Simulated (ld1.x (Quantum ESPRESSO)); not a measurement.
# O: generating and testing an RRKJ potential

Aim: build the potential from the settings below, then test how well it stands in for the atom: other configurations, scattering, ghost states and the plane-wave cutoff that it needs.

The numbers are computed with ld1.x (Quantum ESPRESSO) 7.5 (PBE, scalar-relativistic, spin-unpolarised reference atom).

### Step 1. Settings

Typed settings, in words:

```
element                 : oxygen (O, Z = 8)
type                    : norm-conserving RRKJ (Kleinman–Bylander form)
frozen core             : [He]
valence charge          : 6
reference configuration : 2s2 2p4
partial waves           : 2p (bound): rc 1.05 bohr; 3d channel at 0.05 Ry: rc 1.15 bohr; 2s (bound): rc 0.85 bohr
local potential         : the s channel
core correction         : Bessel-smoothed model core inside 0.50 bohr
```

### Step 2. The generation run

File O.in:

```
 &input
   title='O', zed=8., rel=1, dft='PBE', iswitch=3,
   config='[He] 2s2 2p4 3d-2',
   nld=3, rlderiv=1.25, eminld=-4.0, emaxld=5.0, deld=0.02
 /
 &inputp
   pseudotype=2, tm=.false., rho0=0.001, lloc=0,
   nlcc=.true., new_core_ps=.true., rcore=0.50,
   file_pseudopw='O.UPF', file_wfcaegen='ae.wfc', file_wfcncgen='nc.wfc', file_beta='beta', file_chi='chi'
 /
3
2P  2  1   4.00   0.00  1.05  1.05  0.0
3D  3  2  -2.00   0.05  1.15  1.15  0.0
2S  1  0   2.00   0.00  0.85  0.85  0.0
 &test
   configts(1)='2s2 2p4'
 /
```

Launch:

```bash
$ ld1.x < O.in > O.out
```

Output in O.out (without the banner and most projector matrices):

```text
     Program LD1 v.7.5
     --------------------------- All-electron run ----------------------------

     O
     scalar relativistic calculation

     atomic number is  8.00
     dft =PBE   lsd =0 sic =0 latt =0  beta=0.20 tr2=1.0E-14
     Exchange-correlation= PBE
                           (   1   4   3   4   0   0   0)
     mesh =1095 r(mesh) =  99.04343 a.u. xmin = -7.00 dx = 0.01250
     1 Ry =  13.60569312 eV, c = 137.03599908

     n l     nl                  e(Ry)          e(Ha)          e(eV)
     1 0     1S 1( 2.00)       -37.8295       -18.9148      -514.6969
     2 0     2S 1( 2.00)        -1.7611        -0.8806       -23.9616
     2 1     2P 1( 4.00)        -0.6637        -0.3319        -9.0308

     final scf error:  9.7E-15 reached in  23 iterations

     Etot =    -150.004152 Ry,     -75.002076 Ha,   -2040.910458 eV

     Ekin =     149.791567 Ry,      74.895784 Ha,    2038.018097 eV
     Encl =    -356.113718 Ry,    -178.056859 Ha,   -4845.173959 eV
     Eh   =      72.868749 Ry,      36.434374 Ha,     991.429835 eV
     Exc  =     -16.550750 Ry,      -8.275375 Ha,    -225.184431 eV

     normalization and overlap integrals

     s(1S/1S) =  1.000000  <r> =   0.1995  <r2> =    0.0538  r(max) =   0.1298
     s(2S/2S) =  1.000000  <r> =   1.1394  <r2> =    1.5805  r(max) =   0.8677
     s(2P/2P) =  1.000000  <r> =   1.2657  <r2> =    2.1375  r(max) =   0.8151

     ------------------------ End of All-electron run ------------------------

     --------------------- Generating NC pseudopotential ---------------------

      Generating local pot.: lloc=0, matching radius rcloc =   0.8500

      Computing core charge for nlcc:

       r > 0.50 : true rho core
      Core charge pseudized with two Bessel functions
      Integrated core pseudo-charge :   0.67

      Wfc   2P  rcut= 1.047  Estimated cut-off energy=      159.80 Ry
      This function has    0 nodes for 0 < r <    1.047

      Wfc   3D  rcut= 1.157  Estimated cut-off energy=      165.02 Ry
      This function has    0 nodes for 0 < r <    1.157

     ------------------- End of pseudopotential generation -------------------

     [... the all-electron block is printed once more ...]


     Computing logarithmic derivative in   1.25461
     Computing logarithmic derivative in   1.25461
     Computing the partial wave expansion
       no projector for channel:   0
     R is outside the sphere for l=    1 j= 0.00
     R is outside the sphere for l=    2 j= 0.00

     ---------------------- Testing the pseudopotential ----------------------

     O
     scalar relativistic calculation

     atomic number is  8.00   valence charge is  6.00
     dft =PBE   lsd =0 sic =0 latt =0  beta=0.20 tr2=1.0E-14
     mesh =1095 r(mesh) =  99.04343 xmin = -7.00 dx = 0.01250

     n l     nl             e AE (Ry)        e PS (Ry)    De AE-PS (Ry)
     1 0     2S   1( 2.00)       -1.76114       -1.76118        0.00004
     2 1     2P   1( 4.00)       -0.66375       -0.66376        0.00001

     eps = 8.1E-15  iter = 24

     Etot =    -150.004152 Ry,     -75.002076 Ha,   -2040.910458 eV
     Etotps =   -33.108511 Ry,     -16.554255 Ha,    -450.464240 eV

     Ekin =      22.283425 Ry,      11.141713 Ha,     303.181448 eV
     Encl =     -64.740736 Ry,     -32.370368 Ha,    -880.842588 eV
     Ehrt =      27.266658 Ry,      13.633329 Ha,     370.981784 eV
     Ecxc =      -8.248538 Ry,      -4.124269 Ha,    -112.227080 eV
     (Ecc =      -1.482927 Ry,      -0.741463 Ha,     -20.176245 eV)
     Epseu=      -9.669320 Ry,      -4.834660 Ha,    -131.557804 eV

     ---------------------- End of pseudopotential test ----------------------
```

Run time: 0.67 s. Hardware: 1 thread of Neoverse-V2, shared host. (Generation and the later configuration tests together.)

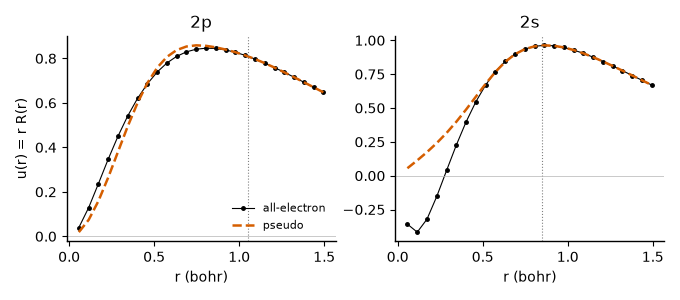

Bound waves of the atom and their pseudo partners (2p, 2s), with the matching radii dotted. The curves join 26 sampled radii.

### Step 3. Configuration tests

File O.test.in:

```
 &input
   title='O', zed=8., rel=1, dft='PBE', iswitch=2,
   config='[He] 2s2 2p4 3d-2'
 /
 &test
   file_pseudo='O.UPF', nconf=8,
   configts(1)='2s2 2p4',
   configts(2)='2s2 2p3',
   configts(3)='2s2 2p2',
   configts(4)='2s2 2p1',
   configts(5)='2s0 2p6',
   configts(6)='2s2 2p4.3',
   configts(7)='2s2 2p3.5',
   configts(8)='2s1 2p5'
 /
```

Launch:

```bash
$ ld1.x < O.test.in > O.test.out
```

O.test.out, the pseudopotential blocks:

```text
     ---------------------- Testing the pseudopotential ----------------------

     O
     scalar relativistic calculation

     atomic number is  8.00   valence charge is  6.00
     dft =PBE   lsd =0 sic =0 latt =0  beta=0.20 tr2=1.0E-14
     mesh =1095 r(mesh) =  99.04343 xmin = -7.00 dx = 0.01250

     n l     nl             e AE (Ry)        e PS (Ry)    De AE-PS (Ry)
     1 0     2S   1( 2.00)       -1.76114       -1.76118        0.00004
     2 1     2P   1( 4.00)       -0.66375       -0.66376        0.00001

     eps = 4.4E-15  iter = 24

     Etot =    -150.004152 Ry,     -75.002076 Ha,   -2040.910457 eV
     Etotps =   -33.108510 Ry,     -16.554255 Ha,    -450.464234 eV

     Ekin =      22.283426 Ry,      11.141713 Ha,     303.181454 eV
     Encl =     -64.740736 Ry,     -32.370368 Ha,    -880.842587 eV
     Ehrt =      27.266658 Ry,      13.633329 Ha,     370.981783 eV
     Ecxc =      -8.248538 Ry,      -4.124269 Ha,    -112.227080 eV
     (Ecc =      -1.482927 Ry,      -0.741463 Ha,     -20.176245 eV)
     Epseu=      -9.669320 Ry,      -4.834660 Ha,    -131.557804 eV

     ---------------------- End of pseudopotential test ----------------------

     ---------------------- Testing the pseudopotential ----------------------

     O
     [...]
     n l     nl             e AE (Ry)        e PS (Ry)    De AE-PS (Ry)
     1 0     2S   1( 2.00)       -2.91523       -2.91573        0.00050
     2 1     2P   1( 3.00)       -1.79705       -1.79608       -0.00097

     eps = 7.1E-15  iter = 11

     Etot =    -148.796508 Ry,     -74.398254 Ha,   -2024.479622 eV
     Etotps =   -31.901099 Ry,     -15.950549 Ha,    -434.036563 eV
     dEtot_ae =       1.207644 Ry
     dEtot_ps =       1.207412 Ry,   Delta E=       0.000233 Ry

     [...]
     ---------------------- End of pseudopotential test ----------------------

     ---------------------- Testing the pseudopotential ----------------------

     O
     [...]
     n l     nl             e AE (Ry)        e PS (Ry)    De AE-PS (Ry)
     1 0     2S   1( 2.00)       -4.28836       -4.28750       -0.00086
     2 1     2P   1( 2.00)       -3.17823       -3.17156       -0.00668  !

     eps = 6.2E-17  iter =  9

     Etot =    -146.327963 Ry,     -73.163981 Ha,   -1990.893355 eV
     Etotps =   -29.435660 Ry,     -14.717830 Ha,    -400.492563 eV
     dEtot_ae =       3.676189 Ry
     dEtot_ps =       3.672850 Ry,   Delta E=       0.003339 Ry

     [...]
     ---------------------- End of pseudopotential test ----------------------

     ---------------------- Testing the pseudopotential ----------------------

     O
     [...]
     n l     nl             e AE (Ry)        e PS (Ry)    De AE-PS (Ry)
     1 0     2S   1( 2.00)       -5.84242       -5.83423       -0.00818  !
     2 1     2P   1( 1.00)       -4.77428       -4.74978       -0.02451  !

     eps = 1.6E-16  iter =  9

     Etot =    -142.368669 Ry,     -71.184335 Ha,   -1937.024424 eV
     Etotps =   -25.490388 Ry,     -12.745194 Ha,    -346.814401 eV
     dEtot_ae =       7.635483 Ry
     dEtot_ps =       7.618122 Ry,   Delta E=       0.017360 Ry

     [...]
     ---------------------- End of pseudopotential test ----------------------

     ---------------------- Testing the pseudopotential ----------------------

     O
     [...]
     n l     nl             e AE (Ry)        e PS (Ry)    De AE-PS (Ry)
     1 0     2S   1( 0.00)       -1.82640       -1.82366       -0.00274
     2 1     2P   1( 6.00)       -0.72363       -0.72423        0.00060

     eps = 8.1E-16  iter = 15

     Etot =    -147.803835 Ry,     -73.901918 Ha,   -2010.973626 eV
     Etotps =   -30.911479 Ry,     -15.455739 Ha,    -420.572095 eV
     dEtot_ae =       2.200316 Ry
     dEtot_ps =       2.197032 Ry,   Delta E=       0.003285 Ry

     [...]
     ---------------------- End of pseudopotential test ----------------------

     ---------------------- Testing the pseudopotential ----------------------

     O
     [...]
     n l     nl             e AE (Ry)        e PS (Ry)    De AE-PS (Ry)
     1 0     2S   1( 2.00)       -1.46858       -1.46846       -0.00012
     2 1     2P   1( 4.30)       -0.38148       -0.38149        0.00001

     eps = 7.5E-15  iter = 22

     Etot =    -150.160161 Ry,     -75.080080 Ha,   -2043.033064 eV
     Etotps =   -33.264535 Ry,     -16.632267 Ha,    -452.587055 eV
     dEtot_ae =      -0.156009 Ry
     dEtot_ps =      -0.156024 Ry,   Delta E=       0.000016 Ry

     [...]
     ---------------------- End of pseudopotential test ----------------------

     ---------------------- Testing the pseudopotential ----------------------

     O
     [...]
     n l     nl             e AE (Ry)        e PS (Ry)    De AE-PS (Ry)
     1 0     2S   1( 2.00)       -2.30727       -2.30760        0.00034
     2 1     2P   1( 3.50)       -1.19639       -1.19619       -0.00019

     eps = 8.9E-15  iter = 15

     Etot =    -149.542165 Ry,     -74.771082 Ha,   -2034.624804 eV
     Etotps =   -32.646532 Ry,     -16.323266 Ha,    -444.178690 eV
     dEtot_ae =       0.461987 Ry
     dEtot_ps =       0.461979 Ry,   Delta E=       0.000008 Ry

     [...]
     ---------------------- End of pseudopotential test ----------------------

     ---------------------- Testing the pseudopotential ----------------------

     O
     [...]
     n l     nl             e AE (Ry)        e PS (Ry)    De AE-PS (Ry)
     1 0     2S   1( 1.00)       -1.79485       -1.79371       -0.00114
     2 1     2P   1( 5.00)       -0.69467       -0.69516        0.00048

     eps = 4.8E-16  iter = 22

     Etot =    -148.905333 Ry,     -74.452667 Ha,   -2025.960272 eV
     Etotps =   -32.010493 Ry,     -16.005247 Ha,    -435.524946 eV
     dEtot_ae =       1.098818 Ry
     dEtot_ps =       1.098017 Ry,   Delta E=       0.000801 Ry

     [...]
     ---------------------- End of pseudopotential test ----------------------
```

Energies count from the reference configuration 2s2 2p4; the error is all-electron less pseudo.

| valence configuration | charge | ΔE all-electron (eV) | error AE − PS (meV) |
| --- | --- | --- | --- |
| 2s2 2p3 | +1 | 16.431 | +3.2 |
| 2s2 2p2 | +2 | 50.017 | +45 |
| 2s2 2p1 | +3 | 103.886 | +236 |
| 2s0 2p6 | 0 | 29.937 | +45 |
| 2s2 2p4.3 | -0.3 | -2.123 | +0.2 |
| 2s2 2p3.5 | +0.5 | 6.286 | +0.1 |
| 2s1 2p5 | 0 | 14.950 | +11 |

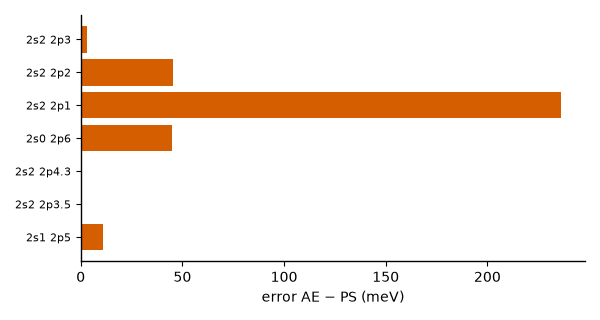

Error of the potential in each test configuration.

### Step 4. Logarithmic derivatives

Taken from the files of the generation run. The phase is arctan(r·u′/u) with u = r·R, unwrapped, with energies in Ry. A pole is an energy at which the radial function vanishes at the test radius. The pseudo phase is shifted by a multiple of π to meet the all-electron one at the reference energy. Levels narrower than the energy grid can be missing from the poles. The last column is the largest difference on the grid between −1 and +1 Ry.

| channel | radius (bohr) | reference (Ry) | poles AE | poles PS | window around the reference with phases within 0.05 rad (Ry) | largest difference near zero (rad) |
| --- | --- | --- | --- | --- | --- | --- |
| s | 1.25 | -1.76 | 2.16 | 2.12 | the whole range | 0.001 |
| p | 1.25 | -0.66 | 2.37 | 2.41 | the whole range | 0.001 |
| d | 1.25 | 0.05 | none | none | the whole range | 0.000 |

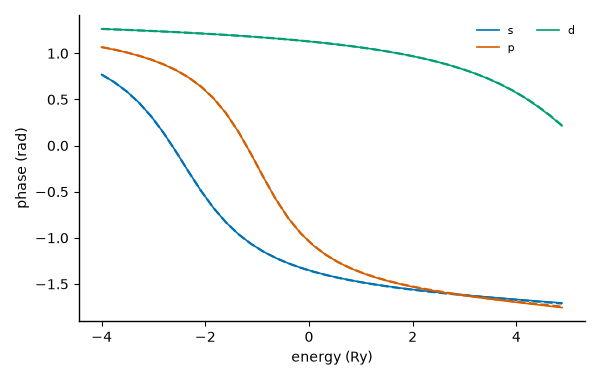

Phases by channel: all-electron solid, pseudo dashed.

### Step 5. Cutoff and ghost test in a Bessel basis

A separate test, outside the generator: the pseudo-atom's Hamiltonian at the reference potential is diagonalised in spherical Bessel functions j_l(qr) that vanish at 20 bohr, with q² up to the cutoff.

All-electron valence levels (Ry): 2p -0.6637, 2s -1.7611. The lowest levels of each channel (Ry) by cutoff; the last column sums, over occupied levels, occupation times the distance from the level at 400 Ry. A positive value at high cutoff is not a bound level.

| cutoff (Ry) | p #1 | d #1 | s #1 | f #1 | Σ f·Δε (mRy) |
| --- | --- | --- | --- | --- | --- |
| 8 | -0.0574 | 0.0792 | -1.5689 | 0.1206 | 2810.0 |
| 15 | -0.1876 | 0.0792 | -1.5814 | 0.1206 | 2264.3 |
| 21 | -0.2759 | 0.0792 | -1.6073 | 0.1206 | 1859.3 |
| 35 | -0.4694 | 0.0792 | -1.6861 | 0.1206 | 927.5 |
| 50 | -0.5810 | 0.0792 | -1.7400 | 0.1206 | 373.4 |
| 60 | -0.6210 | 0.0792 | -1.7515 | 0.1206 | 190.7 |
| 90 | -0.6610 | 0.0792 | -1.7573 | 0.1206 | 19.1 |
| 110 | -0.6636 | 0.0792 | -1.7576 | 0.1206 | 7.8 |
| 120 | -0.6637 | 0.0792 | -1.7581 | 0.1206 | 6.3 |
| 160 | -0.6638 | 0.0792 | -1.7604 | 0.1206 | 1.7 |
| 180 | -0.6638 | 0.0792 | -1.7609 | 0.1206 | 0.7 |
| 230 | -0.6638 | 0.0792 | -1.7611 | 0.1206 | 0.3 |
| 400 | -0.6638 | 0.0792 | -1.7612 | 0.1206 | 0.0 |

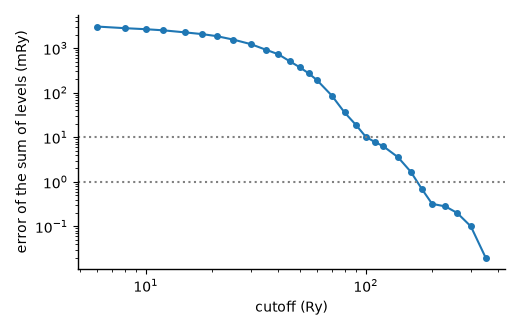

Occupation-weighted error of the valence levels against the cutoff; the dotted lines mark 10 and 1 mRy.

The sum stays within 10 mRy from 110 Ry and within 1 mRy from 180 Ry. The sum leaves out empty levels, which can need more. Ghost test: no level below the all-electron spectrum of its channel (p, d, s, f tested).

### Step 6. What came out

| quantity | value |
| --- | --- |
| cutoffs for 10 and 1 mRy, occupied levels | 110 Ry and 180 Ry |
| bound ghosts | none found |
| largest test error (AE − PS) | +236 meV, for 2s2 2p1 |
| largest phase difference near zero energy, channels read | 0.001 rad |

In words: The worst unpolarised test, 2s2 2p1, is off by 236 meV on 103.9 eV; by total energies transferability rates as fair for so large an energy. That test lies far up in energy; among those under 40 eV, nearer to bonding, the largest error is 45 meV. The potential is hard: the looser tolerance needs 110 Ry. The slowest occupied level is 2s: taken alone it needs 160 Ry to come within 1 mRy, against 100 Ry for 2p. The Bessel-basis test finds no level below the valence levels. Near zero energy the phases of the channels with partial waves agree within 0.001 rad. All of this concerns the isolated atom, not yet a solid.
